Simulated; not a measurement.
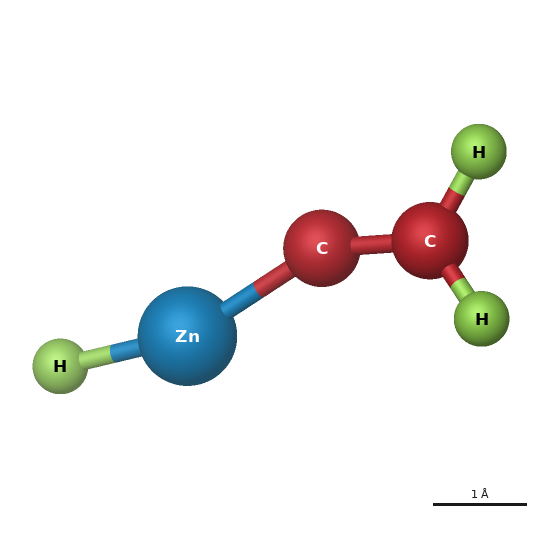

Source: calculation with the program.

Charge −1, singlet.

Identify the structure.

It has 6 atoms: 2 carbon, 3 hydrogen and 1 zinc (C₂H₃Zn⁻). All atoms lie on one plane. Coordination, clear cases only: 1 C trigonal planar; 1 C bent.

The PBE0-D4/def2-TZVPD run behind this (6 atoms in its input) took 55 s of wall time on 2 threads of Arm Neoverse N1. The host was shared with other jobs. The program was a development build.
